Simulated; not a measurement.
**Scatterers in a linear Hf chain**

Aim: how strongly do single defects scatter electrons in this chain?

Program: an electronic-structure code. Level of theory: DFT PBE, plane waves, PAW; relaxation of a chain's period, in the first sound run; inputs show where later runs differ. Results are calculated unless marked as measured.

## (1) Starting point

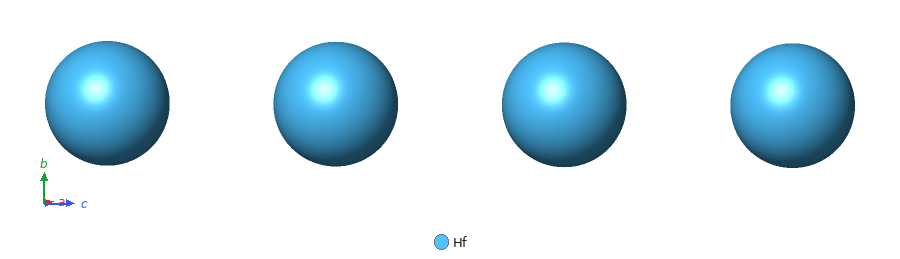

Start, viewed from the side, with the c axis across the page; hafnium blue. 1×1×3 cells are drawn. Some periodic images of atoms are drawn too.

The cell holds 1 atom: 1 Hf. Its edges and angles: a = 7.500 Å, b = 7.500 Å, c = 3.255 Å, α = 90.0°, β = 90.0°, γ = 90.0°. Vacuum lies along a and b. The structure's axis is c.

## (2) The relaxed wire

Band widths follow the bond lengths, so the chain is relaxed first. The atoms and the third cell vector are free; the box across stays fixed as vacuum. Moments are seeded so that a magnetic state can form if it lies lower. A Fermi-Dirac smearing is set since the result may be a metal. The pressure printed is a third of the stress's trace over the whole box, vacuum included; only the stress along the axis is relaxed.

File input.yaml:

```yaml
crystal:
  lattice:
    - [7.5, 0.0, 0.0]
    - [0.0, 7.5, 0.0]
    - [0.0, 0.0, 3.255]
  atoms:
    - { symbol: Hf, position: [0.5, 0.5, 0.0], spin: 1.0 }
magnetization:
  spin_polarized: true
kpoints:
  mp_grid: { grid: [1, 1, 25] }
scf:
  occupations: { method: fermi_dirac, width: 0.05 }
hamiltonian:
  xc: pbe
relax:
  cell: { fix: [a, b, alpha, beta, gamma] }
  max_steps: 60
```

On the command line:

```sh
$ dft run input.yaml --threads 4 --pin off --max-ram 8192MiB --backend cpu --events-out ev --progress --plain --runs-dir out
```

Numbers of over 12 decimals in the logs are rounded to 6 here.

The log of the run:

```text
Engine: dft, x86_64-unknown-linux-gnu
Pseudopotentials: kind: paw
Pseudopotential: Hf, paw, valence charge 26, recommended cutoff 420 eV (normal), Hf.paw
Functional definition: PBE
  parameter kappa = 0.804
  parameter beta = 0.066725
  exchange = pbe_x(kappa = kappa, mu = beta*pi^2/3)
  correlation = pbe_c(beta = beta)
Crystal: 1 atoms, lattice volume = 183.094 Å³
Basis set: ecut = 420 eV, 3587 PW (Γ), exchange–correlation on 108×108×48 points (8 copies of the dense FFT grid, shifted against one another)
Bands: 18, of which v1, the nominal top of the filled ones, is band 13 counted from 1 (12 counted from 0)
Symmetry: 16 space group operations
Space group: P4/mmm (ITA 123), of the structure as read, at distance tolerance 5.7e-5 Å
Magnetic group: BNS 123.339 (UNI 999), of the structure as read, at distance tolerance 5.7e-5 Å
k-points: 13 of 25
Non-local potential: Hf, projectors of the file, l = 0: 3, l = 1: 2, l = 2: 2, l = 3: 3
PAW form: soft (Blöchl's): semilocal exchange-correlation on the pseudo side does not see the compensation charge
PAW one-centre angular grid: Hf, 590 points (default); XC on 64 Gauss nodes
Initial density: superposition of atomic densities (neutral atoms: chi_scale 0, normalization atom)
Starting moments: Σ|m| = 1 μB on 1 of 1 site
Initial wavefunctions: pseudopotential atomic-orbital guess
Functional: x = pbe(κ = 0.804, μ = 0.219515), c = pbe(β = 0.066725)
SCF iter   1: F=—  HF=-15716.484122 eV  |F-HF|=—  |Δ(HF+E_count)|=         —  Δρ=1.04e-2 (↑1.04e-2 ↓7.28e-3)  dr2=9.14e-1  dr2_m=1.10e-2  M=1.057 μB ∫|m|=1.057 μB  β_m=0.30  ethr=3.10e-3  ⟨swp⟩=4.8  Hψ=1968  notcnv=0
Mixer restart at iter 1: flushing history
preconditioner: auto → LDOS  [metal: Δε(μ)=0.048 eV  Ē_g=11.971 eV  σ=0.050 eV  W_gap=0.23  n_scr=22 (ndim 8)  ℏωp=11.6 eV  f_vac=0.642  D(μ)=4.92/eV (n_scr^D=30)]
spin=Collinear: LDOS preconditioning applied to the charge; magnetization (m = ρ↑ − ρ↓) channel mixes plain (no charge-response kernel on spin).
SCF iter   2: F=—  HF=-15716.428983 eV  |F-HF|=—  |Δ(HF+E_count)|=   5.51e-2  Δρ=6.89e-3 (↑6.89e-3 ↓5.04e-3)  dr2=4.48e-1  dr2_m=5.14e-3  M=1.089 μB ∫|m|=1.089 μB  β_m=0.59  ethr=3.10e-3  ⟨swp⟩=1.7  Hψ=704  notcnv=0
SCF iter   3: F=—  HF=-15716.358791 eV  |F-HF|=—  |Δ(HF+E_count)|=   7.02e-2  Δρ=2.49e-3 (↑2.45e-3 ↓2.49e-3)  dr2=3.00e-2  dr2_m=1.15e-3  M=1.181 μB ∫|m|=1.181 μB  β_m=0.80  ethr=1.72e-3  ⟨swp⟩=2.1  Hψ=668  notcnv=0
SCF iter   4: F=—  HF=-15716.436070 eV  |F-HF|=—  |Δ(HF+E_count)|=         —  Δρ=2.30e-3 (↑2.30e-3 ↓1.67e-3)  dr2=6.91e-3  dr2_m=4.93e-3  M=1.435 μB ∫|m|=1.435 μB  β_m=0.80  ethr=1.16e-4  ⟨swp⟩=2.3  Hψ=902  notcnv=0
Mixer restart at iter 4: flushing history
SCF iter   5: F=—  HF=-15716.446887 eV  |F-HF|=—  |Δ(HF+E_count)|=   1.08e-2  Δρ=2.01e-3 (↑2.01e-3 ↓1.76e-3)  dr2=3.68e-3  dr2_m=4.50e-3  M=1.612 μB ∫|m|=1.612 μB  β_m=0.80  ethr=2.66e-5  ⟨swp⟩=2.1  Hψ=939  notcnv=0
SCF iter   6: F=—  HF=-15716.454943 eV  |F-HF|=—  |Δ(HF+E_count)|=   8.06e-3  Δρ=2.45e-3 (↑2.45e-3 ↓2.30e-3)  dr2=4.66e-3  dr2_m=8.11e-3  M=1.819 μB ∫|m|=1.819 μB  β_m=0.45  ethr=1.42e-5  ⟨swp⟩=2.5  Hψ=948  notcnv=0
SCF iter   7: F=-15716.481150 eV  HF=-15716.475742 eV  |F-HF|=5.41e-3  |Δ(HF+E_count)|=   2.08e-2  Δρ=3.19e-3 (↑3.05e-3 ↓3.19e-3)  dr2=6.70e-3  dr2_m=1.47e-2  M=2.187 μB ∫|m|=2.187 μB  β_m=0.27  ethr=1.42e-5  ⟨swp⟩=2.0  Hψ=920  notcnv=0
SCF iter   8: F=-15716.496361 eV  HF=-15716.490664 eV  |F-HF|=5.70e-3  |Δ(HF+E_count)|=   1.49e-2  Δρ=2.37e-3 (↑2.37e-3 ↓2.35e-3)  dr2=4.43e-3  dr2_m=8.41e-3  M=2.376 μB ∫|m|=2.376 μB  β_m=0.87  ethr=1.42e-5  ⟨swp⟩=2.0  Hψ=879  notcnv=0
SCF iter   9: F=-15716.502762 eV  HF=-15716.501716 eV  |F-HF|=1.05e-3  |Δ(HF+E_count)|=   1.11e-2  Δρ=9.97e-4 (↑8.31e-4 ↓9.97e-4)  dr2=5.28e-4  dr2_m=1.28e-3  M=2.463 μB ∫|m|=2.463 μB  β_m=0.93  ethr=1.42e-5  ⟨swp⟩=2.0  Hψ=921  notcnv=0
SCF iter  10: F=-15716.503164 eV  HF=-15716.502975 eV  |F-HF|=1.89e-4  |Δ(HF+E_count)|=   1.26e-3  Δρ=7.13e-4 (↑5.73e-4 ↓7.13e-4)  dr2=2.75e-4  dr2_m=6.29e-4  M=2.471 μB ∫|m|=2.471 μB  β_m=0.96  ethr=2.03e-6  ⟨swp⟩=2.6  Hψ=791  notcnv=0
SCF iter  11: F=-15716.503343 eV  HF=-15716.503323 eV  |F-HF|=2.02e-5  |Δ(HF+E_count)|=   3.48e-4  Δρ=1.99e-4 (↑1.21e-4 ↓1.99e-4)  dr2=1.76e-5  dr2_m=4.01e-5  M=2.475 μB ∫|m|=2.475 μB  β_m=0.98  ethr=1.06e-6  ⟨swp⟩=2.0  Hψ=784  notcnv=0
SCF iter  12: F=-15716.503366 eV  HF=-15716.503365 eV  |F-HF|=1.12e-6  |Δ(HF+E_count)|=   4.14e-5  Δρ=2.56e-5 (↑2.28e-5 ↓2.56e-5)  dr2=1.11e-6  dr2_m=6.79e-7  M=2.476 μB ∫|m|=2.476 μB  β_m=0.99  ethr=6.77e-8  ⟨swp⟩=2.4  Hψ=846  notcnv=0
SCF iter  13: F=-15716.503367 eV  HF=-15716.503367 eV  |F-HF|=3.90e-7  |Δ(HF+E_count)|=   1.90e-6  Δρ=1.97e-5 (↑1.97e-5 ↓1.16e-5)  dr2=4.40e-7  dr2_m=3.05e-7  M=2.476 μB ∫|m|=2.476 μB  β_m=1.00  ethr=4.26e-9  ⟨swp⟩=2.1  Hψ=818  notcnv=0
SCF iter  14: F=-15716.503367 eV  HF=-15716.503367 eV  |F-HF|=2.46e-7  |Δ(HF+E_count)|=   3.23e-7  Δρ=1.73e-5 (↑1.73e-5 ↓1.24e-5)  dr2=3.11e-7  dr2_m=3.10e-7  M=2.476 μB ∫|m|=2.476 μB  β_m=0.96  ethr=1.69e-9  ⟨swp⟩=2.6  Hψ=845  notcnv=0
SCF iter  15: F=-15716.503367 eV  HF=-15716.503367 eV  |F-HF|=1.59e-7  |Δ(HF+E_count)|=   2.50e-7  Δρ=1.32e-5 (↑1.32e-5 ↓1.15e-5)  dr2=1.57e-7  dr2_m=2.15e-7  M=2.476 μB ∫|m|=2.476 μB  β_m=0.97  ethr=1.20e-9  ⟨swp⟩=2.5  Hψ=836  notcnv=0
SCF iter  16: F=-15716.503367 eV  HF=-15716.503367 eV  |F-HF|=1.19e-8  |Δ(HF+E_count)|=   2.54e-7  Δρ=2.12e-6 (↑2.12e-6 ↓1.30e-6)  dr2=6.22e-9  dr2_m=2.43e-9  M=2.475 μB ∫|m|=2.475 μB  β_m=0.85  ethr=6.04e-10  ⟨swp⟩=2.0  Hψ=828  notcnv=0
SCF iter  17: F=-15716.503367 eV  HF=-15716.503367 eV  |F-HF|=8.35e-10  |Δ(HF+E_count)|=   3.27e-9  Δρ=6.29e-7 (↑6.29e-7 ↓4.16e-7)  dr2=1.03e-9  dr2_m=2.85e-10  M=2.475 μB ∫|m|=2.475 μB  ethr=2.39e-11  ⟨swp⟩=2.1  Hψ=1660  notcnv=0
at 2 of the mixer's solves, the last at iteration 7, it left a direction of its history that read negative out of its fit and stepped the other way along it
SCF 1 converged in 17 iterations: F = -15716.503367 eV  dr2 = 1.03e-9
  greatest PAW one-centre occupation: 0.999 electrons in one spin orbital (limit 2), on the Hf atom at site 0 (counted from 0), in its partial waves of l = 0
relax step   1: F+E_penalty+E_count = -15716.50336740 eV  Δ(F+E_penalty+E_count) = +0.000e0 eV  max|allowed force component| = 0.000e0 eV/Å  Δτ_max = 0.0000 Å  P = -1.205 GPa  Ω = 183.094 Å³  fix = [a, b, alpha, beta, gamma]  reactions: a -0.323, b -0.323 GPa  (17 SCF iters, dr2 threshold 1.00e-7 eV, accepted)
Crystal: 1 atoms, lattice volume = 174.232 Å³
[...]
WARN: the starting moments were not kept: the SCF closed with an absolute magnetisation of 2.4e-5 μB, where they sum to 1 μB in size (1 site). That is at most 0.1 of that sum. Measured as dr2_m measures the in/out step, that magnetisation stands 6.2e-11 eV from none, at or under the dr2_threshold of 1.0e-7 eV: it is no larger than a step whose dr2_m would equal this threshold. The system may hold no moment; this SCF  [...]
SCF 3 converged in 15 iterations: F = -15716.893998 eV  dr2 = 8.96e-11
relax step   3: F+E_penalty+E_count = -15716.89399760 eV  Δ(F+E_penalty+E_count) = -2.482e-1 eV  max|allowed force component| = 0.000e0 eV/Å  Δτ_max = 0.0000 Å  P = -1.539 GPa  Ω = 165.306 Å³  energy of the carried Pulay correction = +7.454e-4 eV  fix = [a, b, alpha, beta, gamma]  reactions: a -0.341, b -0.341 GPa  (15 SCF iters, dr2 threshold 1.00e-7 eV, accepted)
[...]
relax step   4: F+E_penalty+E_count = -15717.09061968 eV  Δ(F+E_penalty+E_count) = -1.966e-1 eV  max|allowed force component| = 0.000e0 eV/Å  Δτ_max = 0.0000 Å  P = -1.163 GPa  Ω = 156.380 Å³  energy of the carried Pulay correction = +1.140e-3 eV  fix = [a, b, alpha, beta, gamma]  reactions: a -0.345, b -0.345 GPa  (12 SCF iters, dr2 threshold 1.00e-7 eV, accepted)
[...]
relax step   5: F+E_penalty+E_count = -15717.17644064 eV  Δ(F+E_penalty+E_count) = -8.582e-2 eV  max|allowed force component| = 0.000e0 eV/Å  Δτ_max = 0.0000 Å  P = -0.371 GPa  Ω = 147.454 Å³  energy of the carried Pulay correction = +1.550e-3 eV  fix = [a, b, alpha, beta, gamma]  reactions: a -0.374, b -0.374 GPa  (22 SCF iters, dr2 threshold 1.00e-7 eV, accepted)
[...]
relax step   6: F+E_penalty+E_count = -15717.17786700 eV  Δ(F+E_penalty+E_count) = -1.426e-3 eV  max|allowed force component| = 0.000e0 eV/Å  Δτ_max = 0.0000 Å  P = -0.235 GPa  Ω = 146.112 Å³  energy of the carried Pulay correction = +1.613e-3 eV  fix = [a, b, alpha, beta, gamma]  reactions: a -0.377, b -0.377 GPa  (11 SCF iters, dr2 threshold 1.00e-7 eV, accepted)
[...]
relax step   7: F+E_penalty+E_count = -15717.17788346 eV  Δ(F+E_penalty+E_count) = -1.646e-5 eV  max|allowed force component| = 0.000e0 eV/Å  Δτ_max = 0.0000 Å  P = -0.251 GPa  Ω = 146.264 Å³  energy of the carried Pulay correction = +1.606e-3 eV  fix = [a, b, alpha, beta, gamma]  reactions: a -0.377, b -0.377 GPa  (8 SCF iters, dr2 threshold 6.29e-9 eV, accepted)
Basis set: ecut = 420 eV, 2873 PW (Γ), exchange–correlation on 108×108×36 points (8 copies of the dense FFT grid, shifted against one another)
Initial wavefunctions: pseudopotential atomic-orbital guess (no wavefunctions were taken with the density)
iter 1 solved again at ethr=3.72e-8 eV; its pass at ethr=3.10e-3 eV (dr2=9.68e-6 eV) is discarded
SCF iter   1: F=—  HF=-15717.177031 eV  |F-HF|=—  |Δ(HF+E_count)|=         —  Δρ=3.51e-5 (↑3.37e-5 ↓3.51e-5)  dr2=1.05e-6  dr2_m=3.30e-9  M=0.168 μB ∫|m|=0.168 μB  β_m=0.65  ethr=3.72e-8  ⟨swp⟩=4.0  Hψ=3614  notcnv=0
preconditioner: auto → LDOS  [metal: Δε(μ)=0.075 eV  Ē_g=12.050 eV  σ=0.050 eV  W_gap=0.36  n_scr=20 (ndim 8)  ℏωp=13.0 eV  f_vac=0.661  D(μ)=2.59/eV (n_scr^D=12)]
spin=Collinear: LDOS preconditioning applied to the charge; magnetization (m = ρ↑ − ρ↓) channel mixes plain (no charge-response kernel on spin).
SCF iter   2: F=—  HF=-15717.177029 eV  |F-HF|=—  |Δ(HF+E_count)|=   1.97e-6  Δρ=1.99e-5 (↑1.99e-5 ↓1.96e-5)  dr2=1.29e-6  dr2_m=2.50e-9  M=0.168 μB ∫|m|=0.168 μB  β_m=0.38  ethr=4.04e-9  ⟨swp⟩=2.8  Hψ=831  notcnv=0
SCF iter   3: F=—  HF=-15717.177027 eV  |F-HF|=—  |Δ(HF+E_count)|=   1.28e-6  Δρ=1.23e-5 (↑1.20e-5 ↓1.23e-5)  dr2=1.74e-7  dr2_m=1.52e-9  M=0.168 μB ∫|m|=0.168 μB  β_m=0.53  ethr=4.04e-9  ⟨swp⟩=2.1  Hψ=811  notcnv=0
SCF iter   4: F=—  HF=-15717.177028 eV  |F-HF|=—  |Δ(HF+E_count)|=   3.26e-7  Δρ=2.30e-6 (↑2.30e-6 ↓1.96e-6)  dr2=5.38e-9  dr2_m=8.31e-10  M=0.168 μB ∫|m|=0.168 μB  β_m=0.77  ethr=6.69e-10  ⟨swp⟩=2.0  Hψ=776  notcnv=0
SCF iter   5: F=—  HF=-15717.177028 eV  |F-HF|=—  |Δ(HF+E_count)|=   1.65e-8  Δρ=5.93e-7 (↑5.93e-7 ↓4.19e-7)  dr2=4.87e-10  dr2_m=2.63e-10  M=0.168 μB ∫|m|=0.168 μB  β_m=0.88  ethr=2.07e-11  ⟨swp⟩=2.1  Hψ=788  notcnv=0
SCF iter   6: F=—  HF=-15717.177028 eV  |F-HF|=—  |Δ(HF+E_count)|=  9.26e-10  Δρ=3.11e-7 (↑3.11e-7 ↓2.92e-7)  dr2=1.07e-10  dr2_m=1.08e-10  M=0.168 μB ∫|m|=0.168 μB  β_m=0.94  ethr=1.87e-12  ⟨swp⟩=2.1  Hψ=818  notcnv=0
SCF iter   7: F=—  HF=-15717.177028 eV  |F-HF|=—  |Δ(HF+E_count)|=  4.91e-10  Δρ=1.49e-7 (↑1.49e-7 ↓1.04e-7)  dr2=2.92e-11  dr2_m=1.54e-11  M=0.168 μB ∫|m|=0.169 μB  β_m=0.93  ethr=1.00e-12  ⟨swp⟩=2.2  Hψ=813  notcnv=0
SCF iter   8: F=-15717.177028 eV  HF=-15717.177028 eV  |F-HF|=5.46e-12  |Δ(HF+E_count)|=  8.00e-11  Δρ=3.89e-8 (↑3.89e-8 ↓2.44e-8)  dr2=5.99e-12  dr2_m=6.49e-13  M=0.168 μB ∫|m|=0.169 μB  ethr=1.00e-12  ⟨swp⟩=4.2  Hψ=2255  notcnv=0
SCF 8 converged in 8 iterations: F = -15717.177028 eV  dr2 = 5.99e-12
relax step   8: F+E_penalty+E_count = -15717.17702782 eV  Δ(F+E_penalty+E_count) = +8.556e-4 eV  max|allowed force component| = 0.000e0 eV/Å  Δτ_max = 0.0000 Å  P = -0.255 GPa  Ω = 146.264 Å³  fix = [a, b, alpha, beta, gamma]  reactions: a -0.380, b -0.380 GPa  stress off target by 4.91e-3 GPa on what of the cell is left free  SCF on the basis re-selected at this cell (its energy is not comparable with the rows above)  (8 SCF iters)
basis re-selected at this cell: Δ(F+E_penalty+E_count) = +8.556e-4 eV, ΔP = -0.003 GPa vs the last step (what re-selecting the basis moved, of the pressure what is left beyond the Pulay correction that the steps carried, after the strain that the cell walked since its last selection, with what the two solves' SCF thresholds leave and, on support functions, any second-order correction that the steps lacked; it is no measure of the basis error at this ecutwfc). The dense FFT grid was sized anew with the basis: this SCF ran on 54×54×18 points, the steps before it on 54×54×24, so part of this shift can come from that change (see relax.cell in the input reference). [rest of the remark cut]
SCF converged after 8 iterations
Magnetization: 0.1685 μB (13.0842 up, 12.9158 down)
Absolute magnetization: 0.1694 μB (∫|ρ↑−ρ↓|, with the PAW one-centre terms)
Spin contamination: 0.0007 ħ² per cell (⟨S²⟩ above its minimum at these occupations)
Per-site moments (μB) at R_I (Å): [(0.063028, 1.072600)]
Free energy (F): -15717.177028 eV
Harris-Foulkes:  -15717.177028 eV  (|F-HF|=5.46e-12)
Internal energy: -15717.155001 eV  (E = F + TS)
E sigma→0 (E₀):  -15717.166015 eV
Entropy (-TS):   -0.022027 eV (-22.027 meV/atom)
Fermi energy:    0.372982 eV
--- Per-component energies (eV) ---
  E_band       = -484.090534
  E_kinetic    = 425.903338
  E_local      = -11772.778742  (includes V_loc(G=0)·N_el)
  E_nonlocal   = -1244.502470
  E_hartree    = 5474.325617
  E_xc         = -297.834905
  E_vxc        = -263.012713  (∫ρ·V_xc dr)
  E_paw        = -6927.759998  (= ΣΔE_a)
  E_vpaw       = 1421.649147  (= ΣTr[D̂ρ^β])
  E_aug_tail   = -0.000001  (compensation charges beyond the density's cutoff)
  E_ewald      = -1374.507840
  E_smearing   = -0.022027  (= −TS)
  E_closure    = -0.000000  (closes the sum)
  Σ components = -15717.177028   (vs F -15717.177028, Δ=0.00e0)
--- Forces (eV/Å), atoms counted from 1 ---
  atom   1  Hf    -0.00000000    -0.00000000    -0.00000000
  max |Σ_I F_I| component: 6.31e-29 eV/Å
--- Stress (GPa, compression-positive) ---
       -0.379568      -0.000000       0.000000
       -0.000000      -0.379568      -0.000000
        0.000000      -0.000000      -0.004912
  P = ⅓ Tr σ = -0.2547 GPa (-2.547 kbar)
--- Relaxed structure (7 steps of the walk, 7 accepted, 1 SCFs on fresh bases) ---
  F+E_penalty+E_count = -15717.17702782 eV   max|allowed force component| = 0.000e0 eV/Å   (the final SCF, on the basis selected at the relaxed cell)
  cell:  # Å, volume = 146.2636 Å³
    - [7.5, 0.0, 0.0]
    - [0.0, 7.5, 0.0]
    - [0.0, 0.0, 2.600243]
  atoms:
    - { symbol: Hf, position: [0.5, 0.5, 0.0] }
```

The job ended after 8.8 s (4 threads of AMD EPYC 9R45, shared host; peak memory 0.54 GiB).

Step by step:

| step | energy less that of the first step (eV) | largest force component (eV/Å) | pressure (GPa) | volume (Å³) |
| --- | --- | --- | --- | --- |
| 1 | 0.0000 | 0.0000 | -1.20 | 183.09 |
| 2 | -0.1424 | 0.0000 | -0.91 | 174.23 |
| 3 | -0.3906 | 0.0000 | -1.54 | 165.31 |
| 4 | -0.5873 | 0.0000 | -1.16 | 156.38 |
| 5 | -0.6731 | 0.0000 | -0.37 | 147.45 |
| 6 | -0.6745 | 0.0000 | -0.23 | 146.11 |
| 7 | -0.6745 | 0.0000 | -0.25 | 146.26 |
| 8* | -0.6737 | 0.0000 | -0.25 | 146.26 |

Relaxation steps marked * repeat the geometry before them on a plane-wave basis chosen anew for their cell, so energy and pressure can jump there.

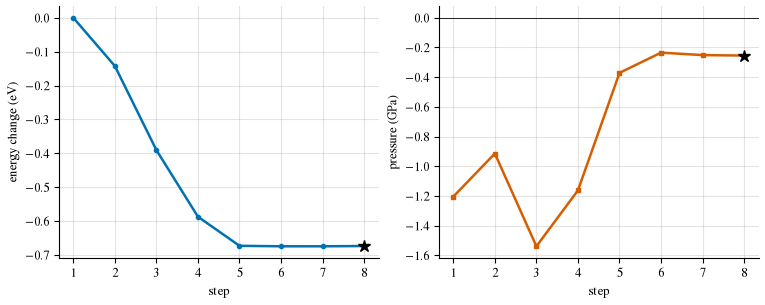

Energy and pressure along the relaxation. Stars mark steps on a basis chosen anew.

```csv
cell as run,before,after,change
c (Å),3.255,2.600,-20.1 %
```

Final coordinates:

```xyz
1
Lattice="7.5000 0.0000 0.0000 0.0000 7.5000 0.0000 0.0000 0.0000 2.6002" Properties=species:S:1:pos:R:3
Hf    3.7500    3.7500    0.0000
```

Numbers from this step:

```
energy at zero smearing    : -15717.1660 eV
total moment               : 0.1685 μB
absolute moment            : 0.1694 μB
cell length along the wire : 2.600 Å
```

The cell's length comes to 2.600 Å with an absolute moment of 0.17 μB a cell. That is -20 % against the start, more than a small adjustment.

The cell shrank by 20.1 % in its periodic edges.

(Continued in part 2 of 5.)

[Logs are printed without paths, hosts, clocks, repeated set-up lines and the standing remarks that a program may print on its own settings, such as how far it seeks lower states.]

[Hosts, paths, dates, database ids (printed as entryN), source tags and the programs' standing remarks are cut or masked in the printed files.]
